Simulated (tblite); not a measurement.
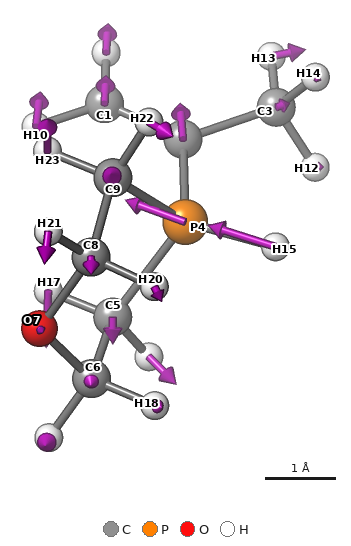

A relaxation of C₇H₁₄OP (charge +1). The starting structure is drawn; purple arrows show the displacements, magnified 5 times. The two geometries are superimposed by the best rigid fit.

Style: ball-and-stick. Shown from a free direction.

All numbers below come from tblite 0.8.0, GFN2-xTB geometry optimisation, gas phase. 

**What happened in the run?**

After 45 geometry steps the energy has fallen by 0.374 eV. An H atom moves most after the best rigid fit: 0.21 Å. Largest moves by element: H 0.21 Å, P 0.20 Å, C 0.16 Å, O 0.02 Å. Some distances before and after: C–P 1.744 → 1.812 Å, C–C 1.356 → 1.328 Å, C–O 1.427 → 1.402 Å, C–C 1.523 → 1.542 Å. Bond angles that change, for instance: C–P–H 115.2° → 107.6°, C–P–C 106.5° → 114.0°, C–P–C 106.8° → 114.1°.
